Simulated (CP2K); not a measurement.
# CH4GaO (SMILES C[O][GaH]): GFN2-xTB

Aim: the energy change on altering one bond length of CH4GaO at GFN2-xTB, from 2 runs. 

The results are computed with CP2K 2026.2.

5 further runs of the same task are left out: 1 that didn't finish, 4 set aside as unsound or not needed.

## (1) The structure to begin with

The species is CH4GaO (7 atoms), meant as a doublet with charge 0. SMILES: `C[O][GaH]`. Geometry: relaxed at PBE0-D4/def2-TZVP. This is one conformer, not always the lowest.

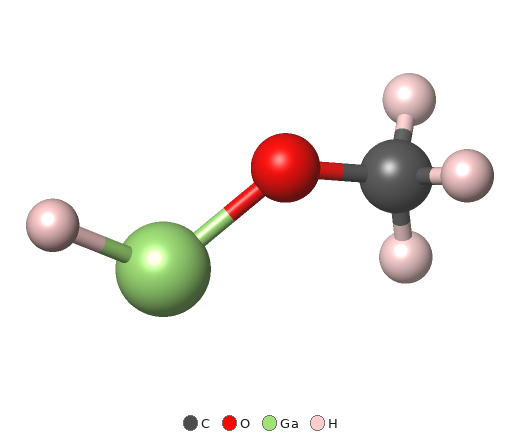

Viewed from a chosen angle; carbon dark grey, oxygen red, gallium green, hydrogen pink.

## (2) The energy at GFN2-xTB

calc.inp

```
&FORCE_EVAL
  METHOD Quickstep
  &DFT
    CHARGE 0
    MULTIPLICITY 2
    UKS T
    &QS
      METHOD XTB
      EPS_DEFAULT 1.0E-10
      &XTB
        GFN_TYPE TBLITE
        &TBLITE
          METHOD GFN2
        &END TBLITE
        CHECK_ATOMIC_CHARGES F
      &END XTB
    &END QS
    &POISSON
      PERIODIC NONE
      POISSON_SOLVER ANALYTIC
    &END POISSON
    &SCF
      SCF_GUESS ATOMIC
      EPS_SCF 1.0E-07
      MAX_SCF 150
      ADDED_MOS 4
      &DIAGONALIZATION
        ALGORITHM STANDARD
      &END DIAGONALIZATION
      &MIXING
        METHOD DIRECT_P_MIXING
        ALPHA 0.4
      &END MIXING
    &END SCF
    &PRINT
      &MOMENTS
        PERIODIC F
        REFERENCE COM
        MAX_MOMENT 1
      &END MOMENTS
      &MO ON
        ENERGIES T
        OCCUPATION_NUMBERS T
        NDIGITS 6
        &EACH
          QS_SCF 0
        &END EACH
        ADD_LAST NUMERIC
      &END MO
      &HIRSHFELD OFF
      &END HIRSHFELD
    &END PRINT
  &END DFT
  &SUBSYS
    &CELL
      ABC [angstrom] 19.3 20.3 17.7
      PERIODIC NONE
    &END CELL
    &COORD
      C      8.815300    11.307450     8.975700
      O      9.726100    10.359350     9.458900
      Ga    10.235100     8.812050     8.714900
      H      8.376500    11.031650     8.008500
      H      9.313400    12.275850     8.854700
      H      7.995900    11.437050     9.691500
      H     11.304100     8.024150     9.608800
    &END COORD
  &END SUBSYS
&END FORCE_EVAL

&GLOBAL
  PROJECT calc
  RUN_TYPE ENERGY
  PRINT_LEVEL MEDIUM
&END GLOBAL
```

On the command line:

```console
$ OMP_NUM_THREADS=1 cp2k.psmp calc.inp > calc.out
```

The log of the run:

```text
CP2K| version string:                                       CP2K version 2026.2
[...]
 GLOBAL| Method name                                                        CP2K
[...]
 GLOBAL| Run type                                                         ENERGY
[...]
                             - Atoms:                                          7
[...]
                             - Spherical basis functions:                     21
[...]
 Number of electrons:                                                          9
[...]
  *** SCF run converged in    16 steps ***
[...]
  Fermi energy:                                                -0.33560587005811
[...]
 TB_DIPOLE| Moment [Debye]         -0.61500694      -0.47558504      -1.43925812
 TB_DIPOLE| Derivative [a.u.]       0.00000000       0.00000000       0.00000000
[...]
 ENERGY| Total FORCE_EVAL ( QS ) energy [hartree]             -9.421312419609457
[...]
```

It took 0.42 s on 1 thread of Arm Neoverse N1, shared host; peak memory 0.14 GiB.

## (3) The distorted shape, same level

qs.inp

```
&GLOBAL
   PROJECT_NAME qs
   RUN_TYPE ENERGY
   PRINT_LEVEL MEDIUM
&END GLOBAL
&FORCE_EVAL
   METHOD QS
   &DFT
      CHARGE 0
      MULTIPLICITY 2
      LSD T
      &QS
         METHOD XTB
         EPS_DEFAULT 1.0E-10
         &XTB
            GFN_TYPE TBLITE
            &TBLITE
               METHOD GFN2
            &END TBLITE
            CHECK_ATOMIC_CHARGES F
         &END XTB
      &END QS
      &POISSON
         PERIODIC NONE
         POISSON_SOLVER ANALYTIC
      &END POISSON
      &SCF
         SCF_GUESS ATOMIC
         EPS_SCF 1.0E-07
         MAX_SCF 150
         ADDED_MOS 4
         &DIAGONALIZATION
            ALGORITHM STANDARD
         &END DIAGONALIZATION
         &MIXING
            METHOD DIRECT_P_MIXING
            ALPHA 0.4
         &END MIXING
      &END SCF
      &PRINT
         &MOMENTS
            PERIODIC F
            REFERENCE COM
            MAX_MOMENT 1
         &END MOMENTS
         &MO ON
            ENERGIES T
            OCCUPATION_NUMBERS T
            NDIGITS 6
            &EACH
               QS_SCF 0
            &END EACH
            ADD_LAST NUMERIC
         &END MO
         &HIRSHFELD OFF
         &END HIRSHFELD
      &END PRINT
   &END DFT
   &SUBSYS
      &CELL
         ABC [angstrom] 19.3 20.8 17.7
         PERIODIC NONE
      &END CELL
      &COORD
         C      8.815300    11.266934     8.975700
         O      9.726100    10.318834     9.458900
         Ga    10.235100     8.771534     8.714900
         H      8.376500    10.991134     8.008500
         H      9.612256    12.816366     8.782101
         H      7.995900    11.396534     9.691500
         H     11.304100     7.983634     9.608800
      &END COORD
   &END SUBSYS
&END FORCE_EVAL
```

On the command line:

```console
$ OMP_NUM_THREADS=1 cp2k.psmp qs.inp > qs.out
```

The log of the run:

```text
CP2K| version string:                                       CP2K version 2026.2
[...]
 GLOBAL| Method name                                                        CP2K
[...]
 GLOBAL| Run type                                                         ENERGY
[...]
                             - Atoms:                                          7
[...]
                             - Spherical basis functions:                     21
[...]
 Number of electrons:                                                          9
[...]
  *** SCF run converged in    18 steps ***
[...]
  Fermi energy:                                                -0.34409416840650
[...]
 TB_DIPOLE| Moment [Debye]         -0.79867897      -1.66881701      -1.29537043
 TB_DIPOLE| Derivative [a.u.]       0.00000000       0.00000000       0.00000000
[...]
 ENERGY| Total FORCE_EVAL ( QS ) energy [hartree]             -9.343509756407881
[...]
```

Wall time 0.44 s (1 thread of Arm Neoverse N1, shared host); peak memory 0.14 GiB.

## (4) Summary of results

Level: GFN2-xTB.

```
                                                         quantity        value
                                        first shape: total energy  -9.42131 Eh
           first shape: dipole moment (from atomic charges alone)       1.64 D
                  first shape: HOMO energy (highest over α and β)     -9.46 eV
                   first shape: LUMO energy (lowest over α and β)     -8.81 eV
                                    distorted shape: total energy  -9.34351 Eh
       distorted shape: dipole moment (from atomic charges alone)       2.26 D
              distorted shape: HOMO energy (highest over α and β)     -9.69 eV
               distorted shape: LUMO energy (lowest over α and β)     -9.04 eV
energy change with the C1–H5 bond stretched from 1.096 to 1.753 Å     2.117 eV
```

With the C1–H5 bond stretched from 1.096 to 1.753 Å the energy rises by 2.12 eV (204 kJ/mol). The first shape isn't relaxed at this level, so the change isn't measured from a minimum. The dipole (first shape) comes from point charges on the atoms alone, without atomic dipoles, so it is partial. The dipole (distorted shape) comes from point charges on the atoms alone, without atomic dipoles, so it is partial.
